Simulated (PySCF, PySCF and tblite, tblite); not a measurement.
# C₄H₅F₃O₄Si: conformers and averaged spectra

Which conformers does C₄H₅F₃O₄Si (`O=C(O[SiH3])C(=O)OCC(F)(F)F`) populate, and what do their averaged NMR parameters look like?

Computed with tblite 0.8.0 (tight binding) and PySCF 2.14.0 (DFT, with response routines of our own); each step states its level. Atoms count from 0 throughout.

### Step 1. The molecule as given

17 atoms, charge 0, multiplicity 1; geometry from: MMFF94s geometry.

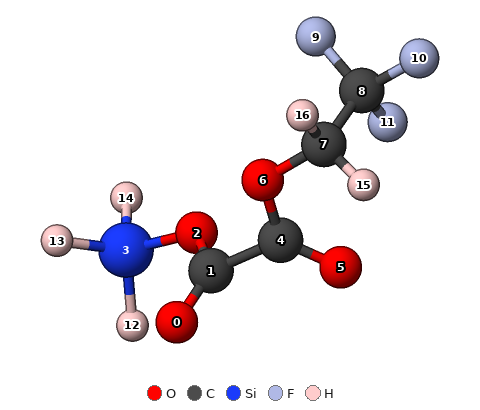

The starting geometry (oxygen red, carbon dark grey, silicon blue, fluorine light blue, hydrogen pink), atoms numbered.

### Step 2. GFN2-xTB relaxation, conformer 1

Job settings and geometry (Å):

```
{"job": {"xc": "GFN2-xTB", "basis": "xTB", "kind": "relax"}, "charge": 0, "multiplicity": 1}
O      1.891400    -1.924600    -0.829300
C      1.214200    -1.141100    -0.174700
O      1.621900    -0.327600     0.826600
Si     3.180300    -0.240800     1.327900
C     -0.288500    -0.969500    -0.365200
O     -1.126900    -1.719100     0.093600
O     -0.504600     0.124900    -1.146800
C     -1.890400     0.426700    -1.374500
C     -2.501200     1.265400    -0.269000
F     -1.875400     2.457900    -0.165400
F     -3.811700     1.523200    -0.528500
F     -2.438100     0.662600     0.935500
H      3.605900    -1.564400     1.872500
H      4.059700     0.195700     0.222100
H      3.272900     0.757500     2.432000
H     -2.476300    -0.496600    -1.518800
H     -1.940000     0.981700    -2.317700
```

The run is started by

```bash
> OMP_NUM_THREADS=1 python ens_run.py task.json out
```

The driver reads the study from task.json and runs its stages one after another.

Output:

```text
step      E/eV     max force
  0   -1179.85942    2.773
  1   -1179.99620    3.011
  2   -1180.08019    0.968
  3   -1180.10109    0.400
  4   -1180.11857    0.423
  5   -1180.12899    0.339
  6   -1180.13882    0.345
  7   -1180.14665    0.327
  8   -1180.15336    0.202
  9   -1180.15932    0.148
 10   -1180.16229    0.130
 11   -1180.16584    0.129
 12   -1180.16825    0.107
 13   -1180.17010    0.103
 14   -1180.17134    0.082
 15   -1180.17238    0.089
 16   -1180.17313    0.075
 17   -1180.17368    0.066
 18   -1180.17415    0.072
 19   -1180.17458    0.052
 20   -1180.17496    0.049
 21   -1180.17533    0.052
 22   -1180.17575    0.063
 23   -1180.17624    0.078
 24   -1180.17679    0.084
 25   -1180.17737    0.079
 26   -1180.17805    0.080
 27   -1180.17895    0.106
 28   -1180.18010    0.124
 29   -1180.18117    0.091
 30   -1180.18180    0.059
 31   -1180.18214    0.040
 32   -1180.18214    0.040
 33   -1180.18227    0.037
 34   -1180.18260    0.072
 35   -1180.18272    0.060
 36   -1180.18286    0.049
 37   -1180.18306    0.040
 38   -1180.18311    0.041
 39   -1180.18317    0.027
 40   -1180.18333    0.023
 41   -1180.18337    0.019
 42   -1180.18346    0.018
 43   -1180.18350    0.017
 44   -1180.18356    0.021
 45   -1180.18361    0.016
 46   -1180.18365    0.014
 47   -1180.18369    0.016
 48   -1180.18372    0.017
 49   -1180.18375    0.019
 50   -1180.18379    0.019
 51   -1180.18385    0.017
 52   -1180.18393    0.025
 53   -1180.18400    0.023
 54   -1180.18408    0.024
 55   -1180.18417    0.022
 56   -1180.18428    0.036
 57   -1180.18444    0.051
 58   -1180.18459    0.045
 59   -1180.18472    0.027
 60   -1180.18484    0.031
 61   -1180.18500    0.039
 62   -1180.18518    0.040
 63   -1180.18534    0.025
 64   -1180.18544    0.022
 65   -1180.18552    0.022
 66   -1180.18561    0.033
 67   -1180.18572    0.031
 68   -1180.18580    0.021
 69   -1180.18586    0.018
 70   -1180.18592    0.023
 71   -1180.18599    0.025
 72   -1180.18606    0.024
 73   -1180.18611    0.019
 74   -1180.18615    0.013
 75   -1180.18618    0.013
 76   -1180.18620    0.015
 77   -1180.18623    0.017
 78   -1180.18626    0.013
 79   -1180.18629    0.014
 80   -1180.18632    0.013
 81   -1180.18636    0.017
 82   -1180.18640    0.015
 83   -1180.18644    0.016
 84   -1180.18648    0.015
 85   -1180.18652    0.019
 86   -1180.18656    0.021
 87   -1180.18660    0.020
 88   -1180.18662    0.010
 89   -1180.18664    0.011
 90   -1180.18665    0.011
 91   -1180.18666    0.018
 92   -1180.18669    0.021
 93   -1180.18671    0.015
 94   -1180.18673    0.011
 95   -1180.18674    0.009
 96   -1180.18676    0.010
 97   -1180.18677    0.012
 98   -1180.18679    0.011
 99   -1180.18681    0.010
100   -1180.18683    0.009
101   -1180.18684    0.011
102   -1180.18685    0.013
103   -1180.18685    0.005
104   -1180.18685    0.005
105   -1180.18686    0.011
106   -1180.18687    0.014
107   -1180.18689    0.016
108   -1180.18692    0.017
109   -1180.18694    0.014
110   -1180.18696    0.009
111   -1180.18698    0.009
112   -1180.18699    0.013
113   -1180.18702    0.022
114   -1180.18706    0.025
115   -1180.18709    0.020
116   -1180.18711    0.009
117   -1180.18712    0.008
118   -1180.18713    0.010
119   -1180.18715    0.013
120   -1180.18717    0.010
121   -1180.18718    0.006
122   -1180.18718    0.006
123   -1180.18719    0.006
124   -1180.18719    0.004
125   -1180.18720    0.006
126   -1180.18720    0.005
127   -1180.18721    0.010
128   -1180.18722    0.012
129   -1180.18723    0.009
130   -1180.18725    0.010
131   -1180.18726    0.012
132   -1180.18729    0.022
133   -1180.18734    0.032
134   -1180.18739    0.034
135   -1180.18746    0.027
136   -1180.18753    0.019
137   -1180.18760    0.026
138   -1180.18768    0.022
139   -1180.18772    0.027
140   -1180.18770    0.050
141   -1180.18777    0.012
142   -1180.18779    0.011
143   -1180.18783    0.017
144   -1180.18785    0.033
145   -1180.18787    0.019
146   -1180.18790    0.012
147   -1180.18792    0.014
148   -1180.18794    0.016
149   -1180.18795    0.008
150   -1180.18796    0.007
151   -1180.18797    0.011
152   -1180.18798    0.015
153   -1180.18800    0.018
154   -1180.18803    0.016
155   -1180.18807    0.016
156   -1180.18811    0.016
157   -1180.18815    0.017
158   -1180.18820    0.035
159   -1180.18827    0.022
160   -1180.18836    0.028
161   -1180.18845    0.023
162   -1180.18851    0.021
163   -1180.18856    0.014
164   -1180.18859    0.018
165   -1180.18862    0.019
166   -1180.18865    0.022
167   -1180.18870    0.011
168   -1180.18872    0.008
169   -1180.18873    0.008
170   -1180.18874    0.007
171   -1180.18874    0.008
172   -1180.18875    0.007
173   -1180.18876    0.005
174   -1180.18876    0.004
175   -1180.18876    0.004
```

It took 2.6 s on 1 thread of Intel Xeon Platinum 8259CL at 2.50GHz, shared host.

Relaxing gained 0.329 eV and moved the atoms by 0.30 Å on average (rms).

GFN2-xTB relaxation, conformer 2:

Job settings and geometry (Å):

```
{"job": {"xc": "GFN2-xTB", "basis": "xTB", "kind": "relax"}, "charge": 0, "multiplicity": 1}
O      1.180200    -1.150400    -0.898400
C      1.323600    -0.088800    -0.360300
O      2.460200     0.528300    -0.198500
Si     3.929300    -0.069300    -0.750300
C      0.150000     0.725200     0.223200
O      0.224600     1.887200     0.572400
O     -0.966500    -0.039900     0.279000
C     -2.121800     0.608900     0.779100
C     -3.343500    -0.224500     0.372000
F     -4.468100     0.359100     0.816000
F     -3.466200    -0.341800    -0.954900
F     -3.317400    -1.457100     0.891100
H      3.842400    -0.208200    -2.198800
H      4.762100     1.028100    -0.285300
H      4.171200    -1.345900    -0.088300
H     -2.209700     1.624800     0.359000
H     -2.085300     0.673100     1.879300
```

Output:

```text
step      E/eV     max force
  0   -1180.09807    1.593
  1   -1180.11027    1.646
  2   -1180.12473    0.139
  3   -1180.12544    0.073
  4   -1180.12588    0.066
  5   -1180.12612    0.071
  6   -1180.12642    0.054
  7   -1180.12664    0.025
  8   -1180.12670    0.023
  9   -1180.12676    0.018
 10   -1180.12678    0.013
 11   -1180.12681    0.013
 12   -1180.12684    0.024
 13   -1180.12690    0.034
 14   -1180.12697    0.034
 15   -1180.12705    0.022
 16   -1180.12711    0.016
 17   -1180.12716    0.019
 18   -1180.12719    0.020
 19   -1180.12723    0.014
 20   -1180.12727    0.021
 21   -1180.12732    0.027
 22   -1180.12738    0.032
 23   -1180.12747    0.029
 24   -1180.12761    0.034
 25   -1180.12780    0.036
 26   -1180.12806    0.040
 27   -1180.12839    0.049
 28   -1180.12883    0.060
 29   -1180.12937    0.059
 30   -1180.13004    0.077
 31   -1180.13093    0.080
 32   -1180.12591    0.864
 33   -1180.13238    0.132
 34   -1180.13323    0.082
 35   -1180.13330    0.616
 36   -1180.13520    0.106
 37   -1180.13600    0.120
 38   -1180.12972    1.166
 39   -1180.13819    0.047
 40   -1180.13934    0.045
 41   -1180.13263    1.171
 42   -1180.14102    0.038
 43   -1180.14191    0.049
 44   -1180.14100    0.656
 45   -1180.14319    0.087
 46   -1180.14365    0.120
 47   -1180.14434    0.364
 48   -1180.14506    0.186
 49   -1180.14614    0.048
 50   -1180.14883    0.073
 51   -1180.14330    0.967
 52   -1180.15094    0.120
 53   -1180.15216    0.082
 54   -1180.14660    1.006
 55   -1180.15391    0.062
 56   -1180.15486    0.054
 57   -1180.15418    0.605
 58   -1180.15638    0.085
 59   -1180.15685    0.113
 60   -1180.15773    0.238
 61   -1180.15819    0.142
 62   -1180.15893    0.041
 63   -1180.15927    0.044
 64   -1180.15982    0.042
 65   -1180.16004    0.047
 66   -1180.16024    0.029
 67   -1180.16043    0.033
 68   -1180.16058    0.033
 69   -1180.16077    0.039
 70   -1180.16100    0.044
 71   -1180.16129    0.049
 72   -1180.16156    0.075
 73   -1180.16178    0.039
 74   -1180.16194    0.043
 75   -1180.16206    0.032
 76   -1180.16216    0.036
 77   -1180.16228    0.021
 78   -1180.16241    0.021
 79   -1180.16250    0.023
 80   -1180.16261    0.025
 81   -1180.16275    0.046
 82   -1180.16290    0.056
 83   -1180.16308    0.054
 84   -1180.16325    0.036
 85   -1180.16340    0.023
 86   -1180.16352    0.026
 87   -1180.16364    0.027
 88   -1180.16377    0.025
 89   -1180.16395    0.033
 90   -1180.16422    0.044
 91   -1180.16453    0.037
 92   -1180.16477    0.031
 93   -1180.16490    0.027
 94   -1180.16499    0.027
 95   -1180.16506    0.032
 96   -1180.16513    0.030
 97   -1180.16518    0.021
 98   -1180.16523    0.013
 99   -1180.16526    0.014
100   -1180.16528    0.014
101   -1180.16531    0.012
102   -1180.16535    0.014
103   -1180.16539    0.017
104   -1180.16544    0.014
105   -1180.16547    0.011
106   -1180.16549    0.012
107   -1180.16552    0.014
108   -1180.16555    0.018
109   -1180.16562    0.029
110   -1180.16570    0.033
111   -1180.16579    0.023
112   -1180.16586    0.023
113   -1180.16592    0.022
114   -1180.16597    0.023
115   -1180.16603    0.026
116   -1180.16609    0.016
117   -1180.16613    0.012
118   -1180.16615    0.010
119   -1180.16617    0.012
120   -1180.16618    0.010
121   -1180.16619    0.007
122   -1180.16620    0.005
123   -1180.16621    0.004
```

Run time: 2.3 s. Hardware: 1 thread of Intel Xeon Platinum 8259CL at 2.50GHz, shared host.

The energy fell by 0.068 eV, and the atoms moved 0.44 Å (root mean square).

(Continued in part 2 of 2.)
